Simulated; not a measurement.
CH$_{4}$BSi (SMILES CB[Si]) (doublet)

```json
{"atom": "C", "x (Å)": "-0.8156", "y (Å)": "-0.9815", "z (Å)": "-0.8884"}
{"atom": "B", "x (Å)": "0.6157", "y (Å)": "-0.5486", "z (Å)": "-0.4654"}
{"atom": "Si", "x (Å)": "2.3443", "y (Å)": "0.0368", "z (Å)": "-0.0771"}
{"atom": "H", "x (Å)": "-0.9053", "y (Å)": "-2.0768", "z (Å)": "-0.9149"}
{"atom": "H", "x (Å)": "-1.0873", "y (Å)": "-0.5968", "z (Å)": "-1.8772"}
{"atom": "H", "x (Å)": "1.0669", "y (Å)": "-0.9503", "z (Å)": "0.7205"}
{"atom": "H", "x (Å)": "-1.5655", "y (Å)": "-0.6246", "z (Å)": "-0.1683"}
```

Geometry: B3LYP/6-31G*.

Computed with isolated molecule in a Gaussian basis; Kohn-Sham density functional theory, functional PBE0.

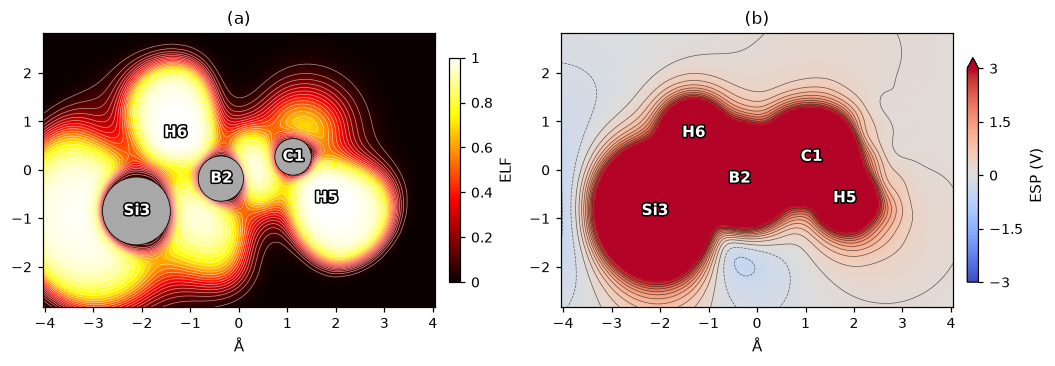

Figure 1. (a) ELF; (b) electrostatic potential on the plane of atoms C1, B2 and H6. Grey discs cover the atomic cores in the ELF map.

**Describe what can be read from this map.**

Atoms in the plane: C, B, Si and H. C–B (1.55 Å): the ELF peaks at about 0.95 between the atoms, as expected for a shared electron pair. Si–B (1.87 Å): the ELF peaks at about 0.85 between the atoms, as expected for a covalent bond. C–H (1.10 Å): the ELF climbs to about 1 towards the hydrogen, as it does in any bond to H: a covalent bond by its length. B–H (1.33 Å): the ELF climbs to about 1 towards the hydrogen. The ELF also peaks beside Si3, away from the bonds: non-bonding electrons, paired or unpaired. In this plane, outside the dense part of the molecule, the potential is most negative (−0.5 V) near Si3.

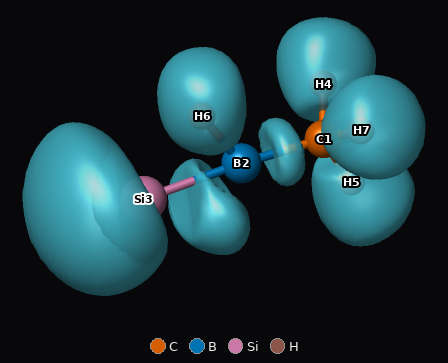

Figure 2. Isosurface of the electron localisation function at 0.8 (cyan), seen at a tilt. Only the valence region is drawn (cores and ρ < 0.01 e/Å³ removed).

**Describe the localisation domains.**

The surface consists of one region between bonded B–C atoms (shared pairs), four regions around hydrogen nuclei, one region on B in which the atom's valence shell and bonds are merged and one lobe on Si, pointing away from the bonds (non-bonding electrons).

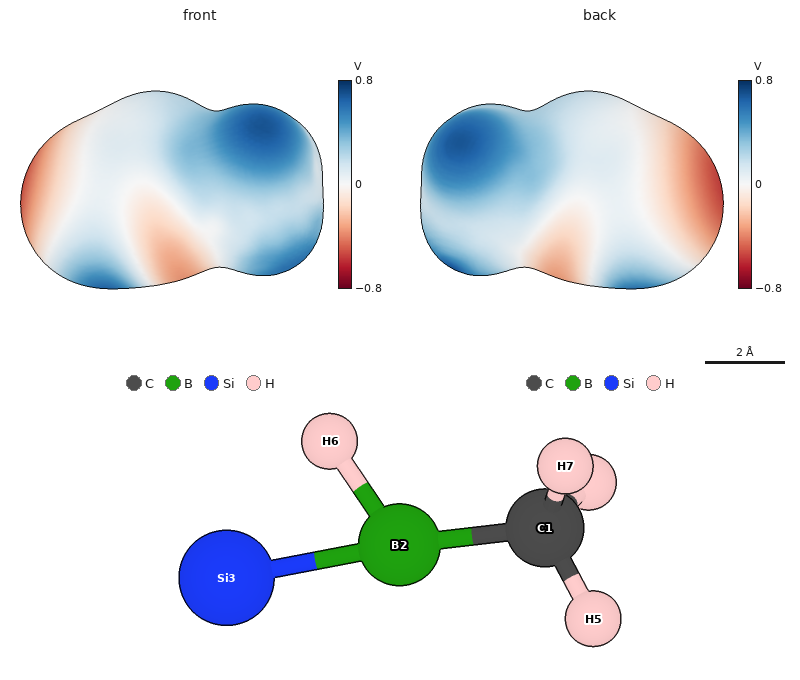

Figure 3. The molecular electrostatic potential painted on the density surface at 0.001 e/bohr³, seen from the front and from behind; the colour scale runs from red (negative) to blue (positive). The bare structure is drawn below in the same view.

**Which sites attract a positive test charge, and which a negative one?**

A positive charge is drawn to the negative regions and a negative charge to the positive ones. The most negative region (about −0.5 V) lies over Si3, the most positive (about +0.7 V) over H4, H5 and H7.

**What dipole moment does the calculation give?**

Its dipole moment is 1.33 D.

Cost: the run behind this (7 atoms in its input) took 7.2 s (wall time) on one thread of Arm Neoverse V2. The command was `dft run input.yaml --threads 1 --pin off --max-ram 2610MiB --events-out events.jsonl --progress --plain --runs-dir runs`. The host was shared with other jobs. The program was a development build.
